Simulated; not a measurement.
## Run report: Ga$_{2}$O$_{3}$, geometry relaxation (part 1 of 2)

The run: geometry relaxation of Ga$_{2}$O$_{3}$ (Imm2, 5 atoms in the cell). Method and program: DFT PBE, scalar-relativistic, plane waves, PAW, no spin polarisation.

The structure was made by a generator, so it may or may not be a known phase.

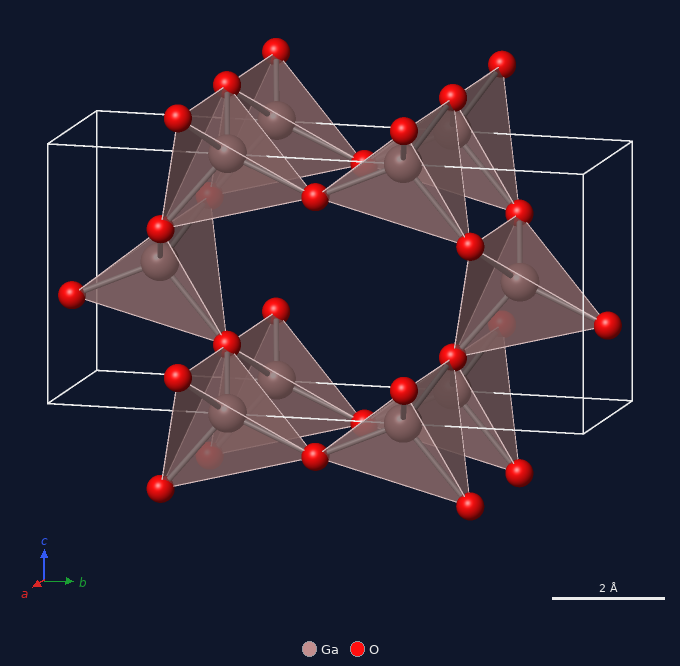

*The starting structure (polyhedral view of the cell 2 times as large as that of the calculation, set on its symmetry axes, seen slightly off an axis; polyhedra are completed across the faces of the cell).*

### Summary

| quantity | value |
| --- | --- |
| outcome | converged |
| space group (tolerance 0.01 Å) | Imm2 (44) |
| electrons treated | 44 |
| free energy | −9269.6829 eV |
| Fermi energy | 4.115 eV |
| gap on the k-point mesh | 1.62 eV |
| pressure | 0.00 GPa |
| final volume | 75.12 Å³ |
| largest force (length of the vector) at the end | under 0.001 eV/Å |
| final cell | a = 5.757 Å, b = 5.757 Å, c = 5.757 Å, α = 148.10°, β = 59.42°, γ = 131.27° |
| hardware | 1 thread of Intel Xeon @ 2.50GHz (Skylake/Cascade Lake), 128 GiB of memory available, shared host |
| wall time | 4.1 min |
| peak memory | 0.6 GiB |

### The input
```yaml
crystal:
  lattice:
    - [-1.5816739, 5.0002557, 2.3738969]
    - [1.5816739, -5.0002557, 2.3738969]
    - [1.5816739, 5.0002557, -2.3738969]
  atoms:
    - { symbol: Ga, position: [0.665758, 0.001803, 0.663955] }
    - { symbol: Ga, position: [0.337848, 0.001803, 0.336045] }
    - { symbol: O, position: [0.907354, 0.696393, 0.210961] }
    - { symbol: O, position: [0.485432, 0.696393, 0.789039] }
    - { symbol: O, position: [0.353607, 0.853607, 0.5] }
basis:
  ecutwfc: 420
kpoints:
  mp_grid: { grid: [10, 10, 10] }
hamiltonian:
  xc: pbe
scf:
  occupations: { method: fixed }
output:
  forces: true
  stress: true
  eigenvalues: true
relax:
  adjacent_minimum: "off"
  f_tol: 0.001
  max_steps: 60
  cell: { stress_tol: 0.01 }
```

Launched with:
```bash
dft run input.yaml --threads 1 --pin off --max-ram 3072MiB --backend cpu --events-out ev --progress --plain --runs-dir out
```

### The program's output
```
basis.fft_grid_basis auto: the FFT boxes are laid along the combinations [[1, 1, 0], [0, 1, 1], [0, 0, 1]] of the cell's own vectors, 4.748, 3.163 and 5.757 Å long. The dense box has 32×24×40 points. Along the cell's own vectors, as sized, it would have 40×40×40, 2.08 times as many. Of the 4 symmetry operations that the crystal satisfies within crystal.symmetry.tolerance (time reversal apart; of a slab, those that keep its plane) the dense box along the cell's own vectors carries 4, and the one as laid loses 3 of those. basis.fft_grid_basis: typed keeps the cell's own vectors: state it where this run's energies or levels are differenced outside the engine with another run's, or held beside a run that keeps those vectors.
Engine: dft, x86_64-unknown-linux-gnu
Pseudopotentials: kind: paw
Pseudopotential: Ga, paw, valence charge 13, recommended cutoff 420 eV (normal), Ga.paw
Pseudopotential: O, paw, valence charge 6, recommended cutoff 420 eV (normal), O.paw
Functional definition: PBE
  parameter kappa = 0.804
  parameter beta = 0.06672455060314922
  exchange = pbe_x(kappa = kappa, mu = beta*pi^2/3)
  correlation = pbe_c(beta = beta)
Crystal: 5 atoms, lattice volume = 75.098 Å³
Basis set: ecut = 420 eV, 1479 PW (Γ), FFT grids on a1+a2, a2+a3, a3, exchange–correlation on 64×48×80 points (8 copies of the dense FFT grid, shifted against one another)
Bands: 27, of which v1, the nominal top of the filled ones, is band 22 counted from 1 (21 counted from 0)
Symmetry: 4 space group operations
Space group: Imm2 (ITA 44), of the structure as read, at distance tolerance 4.2e-5 Å
k-points: 171 of 1000 (time reversal used)
Non-local potential: Ga, projectors of the file, l = 0: 2, l = 1: 2, l = 2: 3, l = 3: 1
Non-local potential: O, projectors of the file, l = 0: 2, l = 1: 2, l = 2: 1
PAW form: soft (Blöchl's): semilocal exchange-correlation on the pseudo side does not see the compensation charge
PAW one-centre angular grid: Ga, 590 points (default); XC on 64 Gauss nodes
PAW one-centre angular grid: O, 110 points (default); XC on 64 Gauss nodes
Initial density: superposition of atomic densities (neutral atoms: chi_scale 0, normalization atom), corrected by the library's trained network
Initial wavefunctions: pseudopotential atomic-orbital guess
Functional: x = pbe(κ = 0.804, μ = 0.2195149727645171), c = pbe(β = 0.06672455060314922)
SCF iter   1: F=—  HF=-9269.681434 eV  |F-HF|=—  |Δ(HF+E_count)|=         —  Δρ=1.81e-3  dr2=2.11e-3  ethr=1.77e-3  ⟨swp⟩=5.0  Hψ=16598  notcnv=0  defer=511
preconditioner: auto → Resta (q_TF=auto, 2.496 Å⁻¹)  ε∞=3.9  [insulator: Δε(μ)=1.649 eV  Ē_g=16.755 eV  n_scr=18 (ndim 8)  ℏωp=28.4 eV  f_vac=0.223  ε∞_Penn≈3.9]
SCF iter   2: F=—  HF=-9269.682432 eV  |F-HF|=—  |Δ(HF+E_count)|=   9.98e-4  Δρ=9.29e-4  dr2=4.19e-4  ethr=4.80e-6  ⟨swp⟩=2.0  Hψ=10089  notcnv=0  defer=513
SCF iter   3: F=—  HF=-9269.682694 eV  |F-HF|=—  |Δ(HF+E_count)|=   2.62e-4  Δρ=4.44e-4  dr2=1.79e-4  ethr=9.53e-7  ⟨swp⟩=2.5  Hψ=7214  notcnv=0  defer=513
SCF iter   4: F=—  HF=-9269.682829 eV  |F-HF|=—  |Δ(HF+E_count)|=   1.35e-4  Δρ=1.29e-4  dr2=1.97e-5  ethr=4.06e-7  ⟨swp⟩=2.0  Hψ=6308  notcnv=0  defer=512
SCF iter   5: F=—  HF=-9269.682861 eV  |F-HF|=—  |Δ(HF+E_count)|=   3.24e-5  Δρ=8.07e-5  dr2=5.15e-6  ethr=4.47e-8  ⟨swp⟩=2.0  Hψ=7866  notcnv=0  defer=201
SCF iter   6: F=—  HF=-9269.682864 eV  |F-HF|=—  |Δ(HF+E_count)|=   2.90e-6  Δρ=2.42e-5  dr2=4.74e-7  ethr=1.17e-8  ⟨swp⟩=2.0  Hψ=7724  notcnv=0  defer=374
SCF iter   7: F=-9269.682865 eV  HF=-9269.682865 eV  |F-HF|=5.69e-8  |Δ(HF+E_count)|=   1.74e-7  Δρ=1.05e-5  dr2=7.01e-8  ethr=2.27e-10  ⟨swp⟩=10.6  Hψ=23420  notcnv=0
SCF 1 converged in 7 iterations: F = -9269.682865 eV  dr2 = 7.01e-8
  greatest PAW one-centre occupation: 0.996 electrons in one spin orbital (limit 2), on the Ga atom at site 1 (counted from 0), in its partial waves of l = 2
relax step   1: F+E_penalty+E_count = -9269.68286459 eV  Δ(F+E_penalty+E_count) = +0.000e0 eV  max|allowed force component| = 2.203e-3 eV/Å  Δτ_max = 0.0000 Å  P = +0.012 GPa  Ω = 75.098 Å³  (7 SCF iters, dr2 threshold 1.00e-7 eV, accepted)
Crystal: 5 atoms, lattice volume = 75.105 Å³
Initial density: handed on by an earlier stage of this run
Initial wavefunctions: those handed on with the density
iter 1 solved again at ethr=6.45e-10 eV; its pass at ethr=3.10e-3 eV (dr2=2.84e-7 eV) is discarded
SCF iter   1: F=—  HF=-9269.682818 eV  |F-HF|=—  |Δ(HF+E_count)|=         —  Δρ=3.05e-5  dr2=2.79e-7  ethr=6.45e-10  ⟨swp⟩=2.6  Hψ=19381  notcnv=0
preconditioner: auto → Resta (q_TF=auto, 2.496 Å⁻¹)  ε∞=3.9  [insulator: Δε(μ)=1.619 eV  Ē_g=16.754 eV  n_scr=18 (ndim 8)  ℏωp=28.4 eV  f_vac=0.223  ε∞_Penn≈3.9]
SCF iter   2: F=—  HF=-9269.682843 eV  |F-HF|=—  |Δ(HF+E_count)|=   2.52e-5  Δρ=1.44e-5  dr2=7.03e-8  ethr=6.35e-10  ⟨swp⟩=2.1  Hψ=7745  notcnv=0
SCF iter   3: F=—  HF=-9269.682843 eV  |F-HF|=—  |Δ(HF+E_count)|=   3.97e-8  Δρ=4.79e-6  dr2=1.72e-8  ethr=1.60e-10  ⟨swp⟩=2.0  Hψ=7130  notcnv=0
SCF iter   4: F=—  HF=-9269.682843 eV  |F-HF|=—  |Δ(HF+E_count)|=   1.58e-8  Δρ=1.72e-6  dr2=3.57e-9  ethr=3.90e-11  ⟨swp⟩=2.0  Hψ=7615  notcnv=0
SCF iter   5: F=—  HF=-9269.682843 eV  |F-HF|=—  |Δ(HF+E_count)|=   3.52e-9  Δρ=1.30e-6  dr2=1.17e-9  ethr=8.11e-12  ⟨swp⟩=3.0  Hψ=8452  notcnv=0
SCF iter   6: F=-9269.682843 eV  HF=-9269.682843 eV  |F-HF|=5.28e-11  |Δ(HF+E_count)|=  3.11e-10  Δρ=2.61e-7  dr2=7.93e-11  ethr=1.29e-12  ⟨swp⟩=6.3  Hψ=20273  notcnv=0
SCF 2 converged in 6 iterations: F = -9269.682843 eV  dr2 = 7.93e-11
  greatest PAW one-centre occupation: 0.996 electrons in one spin orbital (limit 2), on the Ga atom at site 0 (counted from 0), in its partial waves of l = 2
relax step   2: F+E_penalty+E_count = -9269.68284319 eV  Δ(F+E_penalty+E_count) = +2.140e-5 eV  max|allowed force component| = 1.252e-3 eV/Å  Δτ_max = 0.0002 Å  P = +0.004 GPa  Ω = 75.105 Å³  energy of the carried Pulay correction = -2.214e-5 eV  (6 SCF iters, dr2 threshold 5.69e-10 eV, accepted)
Crystal: 5 atoms, lattice volume = 75.116 Å³
iter 1 solved again at ethr=2.44e-9 eV; its pass at ethr=3.10e-3 eV (dr2=1.07e-6 eV) is discarded
SCF iter   1: F=—  HF=-9269.682781 eV  |F-HF|=—  |Δ(HF+E_count)|=         —  Δρ=7.66e-5  dr2=1.10e-6  ethr=2.44e-9  ⟨swp⟩=2.3  Hψ=19252  notcnv=0  defer=154
preconditioner: auto → Resta (q_TF=auto, 2.496 Å⁻¹)  ε∞=3.9  [insulator: Δε(μ)=1.618 eV  Ē_g=16.753 eV  n_scr=18 (ndim 8)  ℏωp=28.4 eV  f_vac=0.223  ε∞_Penn≈3.9]
SCF iter   2: F=—  HF=-9269.682806 eV  |F-HF|=—  |Δ(HF+E_count)|=   2.52e-5  Δρ=3.78e-5  dr2=3.03e-7  ethr=2.44e-9  ⟨swp⟩=2.0  Hψ=7018  notcnv=0  defer=154
SCF iter   3: F=—  HF=-9269.682806 eV  |F-HF|=—  |Δ(HF+E_count)|=   2.00e-8  Δρ=6.98e-6  dr2=2.82e-8  ethr=6.89e-10  ⟨swp⟩=2.9  Hψ=9678  notcnv=0  defer=154
SCF iter   4: F=—  HF=-9269.682806 eV  |F-HF|=—  |Δ(HF+E_count)|=   7.99e-9  Δρ=2.53e-6  dr2=5.01e-9  ethr=6.40e-11  ⟨swp⟩=2.0  Hψ=7820  notcnv=0  defer=154
SCF iter   5: F=—  HF=-9269.682806 eV  |F-HF|=—  |Δ(HF+E_count)|=   1.54e-9  Δρ=7.82e-7  dr2=4.98e-10  ethr=1.14e-11  ⟨swp⟩=2.8  Hψ=8126  notcnv=0  defer=154
SCF iter   6: F=—  HF=-9269.682806 eV  |F-HF|=—  |Δ(HF+E_count)|=  3.53e-10  Δρ=6.56e-7  dr2=2.81e-10  ethr=1.00e-12  ⟨swp⟩=7.1  Hψ=21638  notcnv=0
SCF iter   7: F=-9269.682806 eV  HF=-9269.682806 eV  |F-HF|=2.00e-11  |Δ(HF+E_count)|=  5.46e-12  Δρ=9.98e-8  dr2=7.38e-12  ethr=1.00e-12  ⟨swp⟩=3.0  Hψ=17912  notcnv=0
SCF 3 converged in 7 iterations: F = -9269.682806 eV  dr2 = 7.38e-12
relax step   3: F+E_penalty+E_count = -9269.68280619 eV  Δ(F+E_penalty+E_count) = +3.700e-5 eV  max|allowed force component| = 7.892e-4 eV/Å  Δτ_max = 0.0005 Å  P = -0.002 GPa  Ω = 75.116 Å³  energy of the carried Pulay correction = -5.975e-5 eV  (7 SCF iters, dr2 threshold 9.79e-11 eV, accepted)
Initial wavefunctions: pseudopotential atomic-orbital guess (no wavefunctions were taken with the density)
iter 1 solved again at ethr=7.14e-8 eV; its pass at ethr=3.10e-3 eV (dr2=3.14e-5 eV) is discarded
SCF iter   1: F=—  HF=-9269.682842 eV  |F-HF|=—  |Δ(HF+E_count)|=         —  Δρ=1.98e-6  dr2=4.28e-10  ethr=7.14e-8  ⟨swp⟩=3.5  Hψ=29658  notcnv=0  defer=513
eigensolver tolerance schedule: the retry pair's looser diagonalisation over-reported the residual by 73306.95 of it (diagonalisation noise at an unbounded share of the residual, at the tolerance the schedule requests for it); recorded, not acted on — ethr = c·dr2/N_el stays at c = 1.0e-1
preconditioner: auto → Resta (q_TF=auto, 2.496 Å⁻¹)  ε∞=3.9  [insulator: Δε(μ)=1.618 eV  Ē_g=16.757 eV  n_scr=18 (ndim 8)  ℏωp=28.4 eV  f_vac=0.223  ε∞_Penn≈3.9]
SCF iter   2: F=—  HF=-9269.682867 eV  |F-HF|=—  |Δ(HF+E_count)|=   2.42e-5  Δρ=1.07e-6  dr2=1.69e-10  ethr=1.00e-12  ⟨swp⟩=3.9  Hψ=12468  notcnv=0  defer=189
SCF iter   3: F=—  HF=-9269.682867 eV  |F-HF|=—  |Δ(HF+E_count)|=  3.60e-10  Δρ=4.91e-7  dr2=1.19e-10  ethr=1.00e-12  ⟨swp⟩=2.0  Hψ=7541  notcnv=0  defer=189
SCF iter   4: F=—  HF=-9269.682867 eV  |F-HF|=—  |Δ(HF+E_count)|=  1.82e-12  Δρ=9.04e-8  dr2=3.02e-12  ethr=1.00e-12  ⟨swp⟩=1.0  Hψ=4449  notcnv=0  defer=189
SCF iter   5: F=-9269.682867 eV  HF=-9269.682867 eV  |F-HF|=0.00e0  |Δ(HF+E_count)|=  1.82e-12  Δρ=2.65e-8  dr2=3.33e-13  ethr=1.00e-12  ⟨swp⟩=10.7  Hψ=23496  notcnv=0
SCF 4 converged in 5 iterations: F = -9269.682867 eV  dr2 = 3.33e-13
relax step   4: F+E_penalty+E_count = -9269.68286651 eV  Δ(F+E_penalty+E_count) = -6.032e-5 eV  max|allowed force component| = 7.871e-4 eV/Å  Δτ_max = 0.0000 Å  P = -0.001 GPa  Ω = 75.116 Å³  stress off target by 1.15e-2 GPa  SCF on the basis re-selected at this cell (its energy is not comparable with the rows above)  (5 SCF iters)
basis re-selected at this cell: Δ(F+E_penalty+E_count) = -6.032e-5 eV, ΔP = +0.001 GPa vs the last step (what re-selecting the basis moved, of the pressure what is left beyond the Pulay correction that the steps carried, after the strain that the cell walked since its last selection, with what the two solves' SCF thresholds leave and, on support functions, any second-order correction that the steps lacked; it is no measure of the basis error at this ecutwfc). This SCF's stress stands 1.15e-2 GPa from its target on what of the cell is left free (relax.cell.stress_tol is 1.00e-2 GPa) and its largest allowed force component is 7.87e-4 eV/Å (relax.f_tol is 1.00e-3 eV/Å): not within both, so this SCF does not close the relaxation
Crystal: 5 atoms, lattice volume = 75.124 Å³
iter 1 solved again at ethr=2.21e-9 eV; its pass at ethr=3.10e-3 eV (dr2=9.73e-7 eV) is discarded
SCF iter   1: F=—  HF=-9269.682813 eV  |F-HF|=—  |Δ(HF+E_count)|=         —  Δρ=6.60e-5  dr2=9.88e-7  ethr=2.21e-9  ⟨swp⟩=2.0  Hψ=19833  notcnv=0  defer=171
SCF iter   2: F=—  HF=-9269.682838 eV  |F-HF|=—  |Δ(HF+E_count)|=   2.52e-5  Δρ=3.16e-5  dr2=2.36e-7  ethr=2.21e-9  ⟨swp⟩=3.0  Hψ=7853  notcnv=0  defer=171
SCF iter   3: F=—  HF=-9269.682838 eV  |F-HF|=—  |Δ(HF+E_count)|=   2.05e-9  Δρ=1.19e-5  dr2=6.65e-8  ethr=5.37e-10  ⟨swp⟩=2.0  Hψ=7861  notcnv=0  defer=171
SCF iter   4: F=—  HF=-9269.682838 eV  |F-HF|=—  |Δ(HF+E_count)|=   1.07e-9  Δρ=2.32e-6  dr2=5.14e-9  ethr=1.51e-10  ⟨swp⟩=2.2  Hψ=7652  notcnv=0  defer=171
SCF iter   5: F=-9269.682838 eV  HF=-9269.682838 eV  |F-HF|=5.82e-11  |Δ(HF+E_count)|=   2.45e-9  Δρ=6.34e-7  dr2=3.05e-10  ethr=1.00e-12  ⟨swp⟩=5.0  Hψ=23030  notcnv=0
SCF 5 converged in 5 iterations: F = -9269.682838 eV  dr2 = 3.05e-10
```
